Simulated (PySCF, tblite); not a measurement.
# CH5BO2: metal-cation adducts, part 3 of 3

tblite 0.8.0 and PySCF 2.14.0. Atoms count from 0. Earlier steps stand in the parts before.

## 17. Geometry optimisation with GFN2-xTB

This step treats CH₅BO₂Zn (+2), `CB(O)O.[Zn+2]`.

The job: settings as JSON, then the geometry in Å.

```
{"job": {"kind": "relax", "xc": "GFN2-xTB", "basis": "xTB"}, "charge": 2, "multiplicity": 1}
C     -0.929000    -0.007900     0.006000
B      0.629700     0.023900    -0.055200
O      1.390300    -1.122200    -0.232900
O      1.370000     1.160600     0.143100
H     -1.403900     0.981900    -0.149400
H     -1.387100    -0.699400    -0.735100
H     -1.282900    -0.338500     0.993700
H      0.835200    -1.880900    -0.366300
H      0.830800     1.912600     0.301000
Zn     3.268900    -1.607300    -0.391200
```

The log of the run:

```text
step      E/eV     max force
  0    -367.50128    4.857
  1    -367.90628    2.549
  2    -368.03048    1.074
  3    -368.17306    1.409
  4    -368.26880    1.006
  5    -368.31754    0.640
  6    -368.33540    0.462
  7    -368.36286    0.538
  8    -368.37307    0.452
  9    -368.38580    0.299
 10    -368.39334    0.255
 11    -368.40202    0.299
 12    -368.41354    0.275
 13    -368.42249    0.213
 14    -368.42657    0.180
 15    -368.43073    0.200
 16    -368.43611    0.293
 17    -368.44061    0.276
 18    -368.44386    0.185
 19    -368.44716    0.229
 20    -368.45022    0.143
 21    -368.45335    0.158
 22    -368.45703    0.210
 23    -368.46091    0.188
 24    -368.46498    0.266
 25    -368.46981    0.234
 26    -368.47530    0.225
 27    -368.47915    0.216
 28    -368.48313    0.245
 29    -368.49042    0.336
 30    -368.50249    0.367
 31    -368.51629    0.467
 32    -368.53153    0.470
 33    -368.54668    0.917
 34    -368.56842    0.776
 35    -368.59534    0.488
 36    -368.63340    0.757
 37    -368.64555    0.439
 38    -368.66107    0.387
 39    -368.72934    0.395
 40    -368.75426    0.394
 41    -368.77325    0.339
 42    -368.78741    0.344
 43    -368.80026    0.500
 44    -368.82484    0.340
 45    -368.83903    0.205
 46    -368.84779    0.118
 47    -368.84920    0.096
 48    -368.84989    0.095
 49    -368.85106    0.077
 50    -368.85238    0.053
 51    -368.85302    0.062
 52    -368.85335    0.039
 53    -368.85356    0.030
 54    -368.85370    0.018
 55    -368.85376    0.017
 56    -368.85379    0.014
 57    -368.85382    0.013
 58    -368.85385    0.014
 59    -368.85388    0.019
 60    -368.85391    0.015
 61    -368.85393    0.010
 62    -368.85395    0.012
 63    -368.85397    0.016
 64    -368.85400    0.019
 65    -368.85403    0.015
 66    -368.85405    0.010
 67    -368.85406    0.010
 68    -368.85407    0.010
```

The steps of the relaxation: (not every step is listed)

| step | energy from step 0 (eV) | largest force (eV/Å) |
| --- | --- | --- |
| 0 | 0.0000 | 4.8566 |
| 1 | -0.4050 | 2.5494 |
| 2 | -0.5292 | 1.0743 |
| 3 | -0.6718 | 1.4094 |
| 4 | -0.7675 | 1.0061 |
| 5 | -0.8163 | 0.6404 |
| 6 | -0.8341 | 0.4620 |
| 7 | -0.8616 | 0.5380 |
| 8 | -0.8718 | 0.4523 |
| 13 | -0.9212 | 0.2126 |
| 18 | -0.9426 | 0.1854 |
| 23 | -0.9596 | 0.1879 |
| 28 | -0.9819 | 0.2445 |
| 33 | -1.0454 | 0.9170 |
| 38 | -1.1598 | 0.3875 |
| 43 | -1.2990 | 0.4996 |
| 48 | -1.3486 | 0.0950 |
| 53 | -1.3523 | 0.0297 |
| 58 | -1.3526 | 0.0141 |
| 63 | -1.3527 | 0.0156 |
| 64 | -1.3527 | 0.0187 |
| 65 | -1.3528 | 0.0150 |
| 66 | -1.3528 | 0.0104 |
| 67 | -1.3528 | 0.0100 |
| 68 | -1.3528 | 0.0096 |

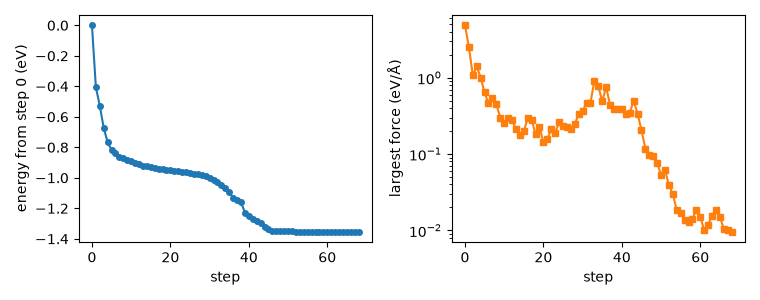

Energy and largest force along the relaxation.

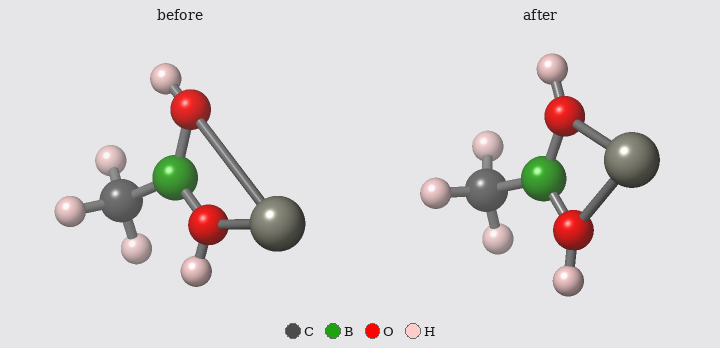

The geometry before (left) and after (right).

Distances of close pairs at the start and the end, largest changes first:

| bond | before (Å) | after (Å) | change (Å) |
| --- | --- | --- | --- |
| O3–Zn9 | 3.399 | 2.124 | -1.275 |
| O2–Zn9 | 1.947 | 2.125 | +0.178 |
| C0–B1 | 1.560 | 1.630 | +0.070 |
| B1–O2 | 1.387 | 1.327 | -0.060 |
| B1–O3 | 1.371 | 1.327 | -0.044 |
| O3–H8 | 0.939 | 0.981 | +0.042 |
| O2–H7 | 0.950 | 0.980 | +0.031 |
| C0–H5 | 1.112 | 1.095 | -0.018 |

The next job starts from the end point, and lists it.

## 18. Vibrational analysis with GFN2-xTB

The job: settings as JSON, then the geometry in Å.

```
{"job": {"kind": "ir", "xc": "GFN2-xTB", "basis": "xTB"}, "charge": 2, "multiplicity": 1}
C     -1.027975     0.018599     0.016808
B      0.586468    -0.189270    -0.072574
O      1.161604    -1.360014    -0.314383
O      1.457277     0.797781     0.094751
H     -1.282520     1.048388    -0.250981
H     -1.521824    -0.687278    -0.658564
H     -1.299042    -0.189233     1.062514
H      0.796803    -2.257236    -0.466790
H      1.345726     1.751960     0.292054
Zn     3.105466    -0.510861    -0.189223
```

The log of the run:

```text
mode    cm-1     km/mol
  1       8.0      1.67
  2     133.1      0.15
  3     142.2      0.02
  4     173.7     13.57
  5     295.3      9.75
  6     411.7      0.08
  7     445.5     49.00
  8     506.1      9.48
  9     566.1    517.66
 10     729.3     13.39
 11     780.2     21.33
 12     805.4     20.89
 13     870.6    138.70
 14     908.6    223.68
 15    1096.7      9.33
 16    1241.7      1.11
 17    1263.0     32.61
 18    1291.1    233.93
 19    1314.2     53.14
 20    2884.0    259.26
 21    2946.7    213.02
 22    2961.9     60.87
 23    3221.3    827.50
 24    3238.8      9.10
ZPE 168.885  H(298)-E 191.141  G(298)-E 83.919 kJ/mol  S 359.63 J/(mol K)
```

The strongest bands and the atoms that carry them (share of the mass-weighted mode):

| cm⁻¹ | km/mol | atoms |
| --- | --- | --- |
| 566 | 517.7 | H8 45 %, H7 45 % |
| 871 | 138.7 | H7 44 %, H8 38 % |
| 909 | 223.7 | H8 47 %, H7 42 % |
| 1291 | 233.9 | B1 54 %, H6 13 %, O2 10 %, O3 10 % |
| 2884 | 259.3 | H6 92 % |
| 2947 | 213.0 | H5 69 %, H4 24 % |
| 2962 | 60.9 | H4 68 %, H5 23 % |
| 3221 | 827.5 | H8 57 %, H7 37 % |

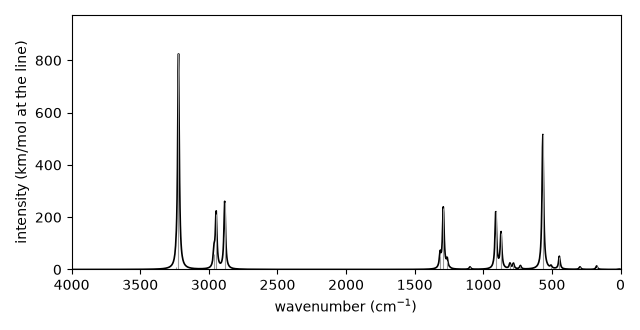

The infrared spectrum from these modes, unscaled. Lines are broadened to a width of 14 cm⁻¹ (Lorentzian).

## 19. Geometry optimisation at PBE0-D3(BJ)/def2-SVP

This step treats CH₅BO₂Zn (+2), `CB(O)O.[Zn+2]`.

The job, as its differences from that of step 18:

```diff
@@ -1,2 +1,2 @@
-{"job": {"kind": "ir", "xc": "GFN2-xTB", "basis": "xTB"}, "charge": 2, "multiplicity": 1}
+{"job": {"xc": "PBE0", "basis": "def2-SVP", "d3": "d3bj", "grid": 1, "kind": "geom"}, "charge": 2, "multiplicity": 1}
 C     -1.027975     0.018599     0.016808
```

The log of the run:

```text
step   0  E = -1994.26950835  max force = 0.118269
step   1  E = -1994.28247358  max force = 0.059001
step   2  E = -1994.29058354  max force = 0.026375
step   3  E = -1994.29359885  max force = 0.007436
step   4  E = -1994.29388387  max force = 0.005925
step   5  E = -1994.29392828  max force = 0.001327
step   6  E = -1994.29393394  max force = 0.000296
optimisation converged
```

Run time: 28 s. Hardware: 1 thread of Arm Neoverse V2, shared host.

Relaxation path:

| step | energy from step 0 (eV) | largest force component (eV/Å) |
| --- | --- | --- |
| 0 | 0.0000 | 6.0816 |
| 1 | -0.3528 | 3.0340 |
| 2 | -0.5735 | 1.3563 |
| 3 | -0.6555 | 0.3824 |
| 4 | -0.6633 | 0.3047 |
| 5 | -0.6645 | 0.0682 |
| 6 | -0.6647 | 0.0152 |

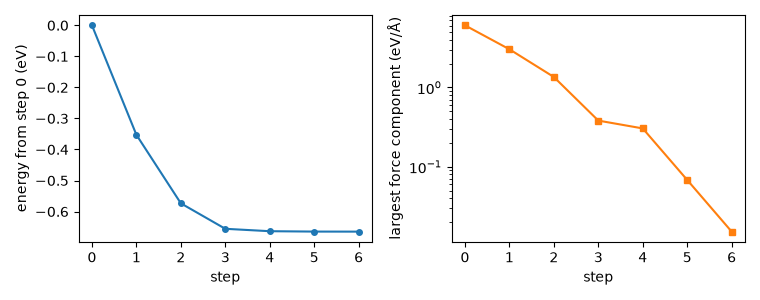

Energy and largest force along the relaxation.

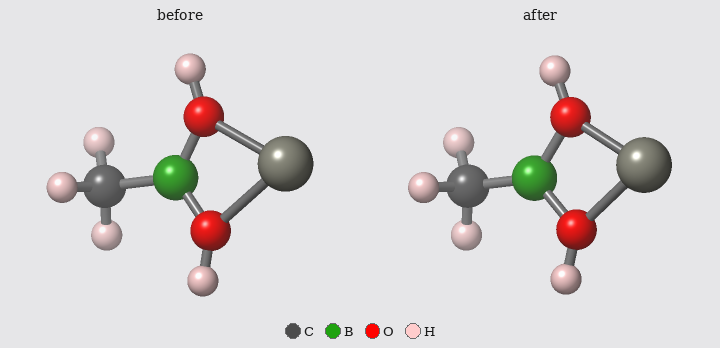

Before and after, at one scale.

Distances of close pairs at the start and the end, largest changes first:

| bond | before (Å) | after (Å) | change (Å) |
| --- | --- | --- | --- |
| O2–Zn9 | 2.125 | 1.967 | -0.158 |
| O3–Zn9 | 2.124 | 1.967 | -0.156 |
| C0–B1 | 1.630 | 1.523 | -0.108 |
| B1–O2 | 1.327 | 1.418 | +0.092 |
| B1–O3 | 1.327 | 1.418 | +0.092 |
| C0–H6 | 1.100 | 1.109 | +0.009 |
| C0–H5 | 1.095 | 1.102 | +0.007 |
| C0–H4 | 1.094 | 1.101 | +0.007 |

The final coordinates are the input of the step that follows.

| at the end point | value |
| --- | --- |
| rotational constants (GHz, main isotopes) | 10.186, 2.013, 1.699 |

## 20. Harmonic vibrations (CH₅BO₂Zn (+2)): PBE0-D3(BJ)/def2-SVP

The job: settings as JSON, then the geometry in Å.

```
{"job": {"xc": "PBE0", "basis": "def2-SVP", "d3": "d3bj", "grid": 2, "kind": "hessian"}, "charge": 2, "multiplicity": 1}
C     -1.011232     0.015029     0.014141
B      0.496126    -0.176841    -0.082398
O      1.239534    -1.360826    -0.320789
O      1.544100     0.765421     0.077788
H     -1.325273     1.043397    -0.222320
H     -1.564772    -0.687810    -0.628774
H     -1.324455    -0.189946     1.058077
H      0.811294    -2.225462    -0.475156
H      1.374322     1.709907     0.261914
Zn     3.011494    -0.517263    -0.189572
```

The log of the run:

```text
coarse grid: 40520 points
cycle   1  E = -1994.1885459058  dE =  9.432e-01  |g| = 7.522e-01  |ddm| = 3.489e+00
cycle   2  E = -1994.0978078787  dE =  9.074e-02  |g| = 1.047e+00  |ddm| = 1.471e+00
cycle   3  E = -1994.2925497925  dE = -1.947e-01  |g| = 7.755e-02  |ddm| = 8.525e-01
cycle   4  E = -1994.2935728599  dE = -1.023e-03  |g| = 3.994e-02  |ddm| = 9.618e-02
cycle   5  E = -1994.2939267939  dE = -3.539e-04  |g| = 5.526e-03  |ddm| = 3.187e-02
cycle   6  E = -1994.2939333112  dE = -6.517e-06  |g| = 1.877e-03  |ddm| = 6.613e-03
final grid: 84736 points
cycle   7  E = -1994.2938980694  dE =  1.355e-07  |g| = 2.240e-03  |ddm| = 2.761e-03
cycle   8  E = -1994.2938976205  dE =  4.489e-07  |g| = 2.858e-03  |ddm| = 3.030e-03
cycle   9  E = -1994.2938988398  dE = -1.219e-06  |g| = 1.651e-04  |ddm| = 1.604e-03
cycle  10  E = -1994.2938988459  dE = -6.020e-09  |g| = 2.774e-05  |ddm| = 1.606e-04
cycle  11  E = -1994.2938988460  dE = -1.228e-10  |g| = 5.847e-06  |ddm| = 2.102e-05
cycle  12  E = -1994.2938988460  dE = -1.819e-12  |g| = 1.298e-06  |ddm| = 8.358e-06
converged SCF energy = -1994.2938988460

mode    cm-1
  1      33.2
  2     134.7
  3     251.3
  4     345.6
  5     428.5
  6     469.6
  7     503.9
  8     580.7
  9     627.8
 10     817.3
 11     830.3
 12     857.5
 13    1060.9
 14    1078.6
 15    1171.1
 16    1291.0
 17    1366.2
 18    1381.6
 19    1415.7
 20    3034.6
 21    3131.2
 22    3178.5
 23    3722.7
 24    3732.5
ZPE 188.083  H(298)-E 207.914  G(298)-E 107.295 kJ/mol  S 337.48 J/(mol K)
```

Wall time 2.5 min (1 thread of Arm Neoverse V2, shared host); peak memory 1.6 GiB.

Zero-point energy 188.08 kJ/mol (xTB gave 168.88).

## 21. Single point (CH5BO2Zn (+2)): wB97X-D3(BJ)/def2-TZVP

Geometry: PBE0-D3(BJ)/def2-SVP.

The job, as its differences from that of step 20:

```diff
@@ -1,2 +1,2 @@
-{"job": {"xc": "PBE0", "basis": "def2-SVP", "d3": "d3bj", "grid": 2, "kind": "hessian"}, "charge": 2, "multiplicity": 1}
+{"job": {"kind": "sp", "xc": "wB97X", "basis": "def2-TZVP", "d3": "d3bj", "grid": 2}, "charge": 2, "multiplicity": 1}
 C     -1.011232     0.015029     0.014141
```

The log of the run:

```text
coarse grid: 40520 points
cycle   1  E = -1995.1760026368  dE =  1.171e+00  |g| = 9.242e-01  |ddm| = 2.494e+00
cycle   2  E = -1995.1717470999  dE =  4.256e-03  |g| = 1.293e+00  |ddm| = 8.963e-01
cycle   3  E = -1995.2986858583  dE = -1.269e-01  |g| = 8.543e-02  |ddm| = 3.590e-01
cycle   4  E = -1995.3000750034  dE = -1.389e-03  |g| = 5.958e-02  |ddm| = 9.488e-02
cycle   5  E = -1995.3006253373  dE = -5.503e-04  |g| = 1.475e-02  |ddm| = 4.083e-02
cycle   6  E = -1995.3006742944  dE = -4.896e-05  |g| = 3.918e-03  |ddm| = 1.537e-02
cycle   7  E = -1995.3006818839  dE = -7.589e-06  |g| = 1.071e-03  |ddm| = 6.089e-03
final grid: 84736 points
cycle   8  E = -1995.3006664509  dE = -8.325e-07  |g| = 8.079e-04  |ddm| = 2.234e-03
cycle   9  E = -1995.3006665733  dE = -1.223e-07  |g| = 1.096e-03  |ddm| = 9.815e-04
cycle  10  E = -1995.3006666609  dE = -8.763e-08  |g| = 1.439e-04  |ddm| = 3.061e-04
cycle  11  E = -1995.3006666791  dE = -1.823e-08  |g| = 8.203e-05  |ddm| = 3.297e-04
cycle  12  E = -1995.3006666828  dE = -3.699e-09  |g| = 5.104e-06  |ddm| = 1.979e-04
converged SCF energy = -1995.3006666828
```

Wall time 9.3 s (1 thread of Arm Neoverse V2, shared host); peak memory 0.87 GiB.

## 22. Metal-cation adducts: wB97X-D3(BJ)/def2-TZVP

This step combines the energies above: geometries from PBE0-D3(BJ)/def2-SVP, zero-point and thermal terms from PBE0-D3(BJ)/def2-SVP.

The job: settings as JSON, then the geometry in Å.

```
{"job": {"kind": "mc", "partners": ["K+", "Na+", "Zn2+"], "geom": {"xc": "PBE0", "basis": "def2-SVP", "d3": "d3bj", "grid": 1}, "hess": 1, "level": {"xc": "wB97X", "basis": "def2-TZVP", "d3": "d3bj"}}, "charge": 0, "multiplicity": 1}
C     -0.945237    -0.001815     0.011255
B      0.640384     0.015294    -0.032225
O      1.372805    -1.114585    -0.236098
O      1.372508     1.146016     0.163730
H     -1.400693     0.985695    -0.160745
H     -1.376080    -0.697702    -0.726293
H     -1.283320    -0.344309     1.004678
H      0.823778    -1.889934    -0.371361
H      0.821792     1.919461     0.302212
```

Output (the driver's rows laid out field by field):

```text
metal-cation adducts, wB97X-D3(BJ)/def2-TZVP // PBE0-D3(BJ)/def2-SVP

row 1
  formula                 CH5BKO2
  charge                  1
  multiplicity            1
  smiles                  CB(O)O.[K+]
  kept                    yes
  pieces                  1
  point_group             C1
  partner                 K+
  start_atom              2
  bound_to                1 B 3.191; 2 O 2.656; 3 O 2.659
  nearest                 2 O 2.656
  parent_bonds_kept       yes
  electronic              129.96
  enthalpy                128.03
  free_energy             96.63

row 2
  formula                 CH5BNaO2
  charge                  1
  multiplicity            1
  smiles                  CB(O)O.[Na+]
  kept                    yes
  pieces                  1
  point_group             C1
  partner                 Na+
  start_atom              2
  bound_to                1 B 2.794; 2 O 2.28; 3 O 2.286
  nearest                 2 O 2.28
  parent_bonds_kept       yes
  electronic              169.58
  enthalpy                167.54
  free_energy             135.51
  partner_charge          0.92

row 3
  formula                 CH5BO2Zn
  charge                  2
  multiplicity            1
  smiles                  CB(O)O.[Zn+2]
  kept                    yes
  pieces                  1
  point_group             C1
  partner                 Zn2+
  start_atom              2
  bound_to                2 O 1.967; 3 O 1.967
  nearest                 2 O 1.967
  parent_bonds_kept       yes
  electronic              665.78
  enthalpy                667.0
  free_energy             630.33
  partner_charge          1.696
```

Run time: 8.1 min. Hardware: 1 thread of Arm Neoverse V2, shared host.

Some single points behind these values are not shown above.

Energy given off on binding (kJ/mol, gas phase, 298 K for the thermal columns):

| partner | nearest atom | electronic | enthalpy | free energy |
| --- | --- | --- | --- | --- |
| K+ | O2, 2.66 Å | 130.0 | 128.0 | 96.6 |
| Na+ | O2, 2.28 Å | 169.6 | 167.5 | 135.5 |
| Zn2+ | O2, 1.97 Å | 665.8 | 667.0 | 630.3 |

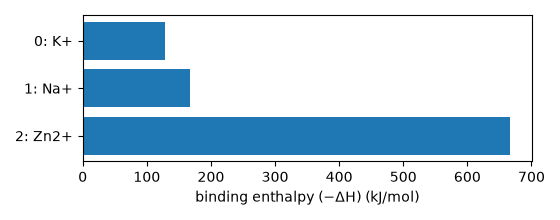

Energy given off on binding, as enthalpies.

## 23. Outcome

The summary covers parts 1 to 3.

| quantity | value |
| --- | --- |
| strongest single infrared mode (GFN2-xTB) | 1236 cm⁻¹, 501 km/mol |
| zero-point energy (GFN2-xTB) | 42.9 kcal/mol |
| point group | C1 |
| rotational constants (main isotopes) | 9.56, 8.28, 4.57 GHz |
| binding enthalpy (−ΔH), K+ (wB97X-D3(BJ)/def2-TZVP) | 128.0 kJ/mol |
| binding enthalpy (−ΔH), Na+ (wB97X-D3(BJ)/def2-TZVP) | 167.5 kJ/mol |
| binding enthalpy (−ΔH), Zn2+ (wB97X-D3(BJ)/def2-TZVP) | 667.0 kJ/mol |

What this shows: The lowest mode is slightly imaginary (16i cm⁻¹), a soft motion within the noise of the Hessian, so the minimum is not strictly shown. The strongest single mode, at 1236 cm⁻¹, moves mainly B1. Unscaled tight-binding wavenumbers are off by several per cent, some by more. Its intensities can rank the bands wrongly. Relaxing lowered the energy by 0.031 eV in 5 steps; the close pair that moved most is C0–B1, from 1.607 to 1.586 Å (PBE0/def2-SVP). At wB97X-D3(BJ)/def2-TZVP the binding enthalpy (−ΔH) runs from 128.0 kJ/mol (K+) to 667.0 kJ/mol (Zn2+).
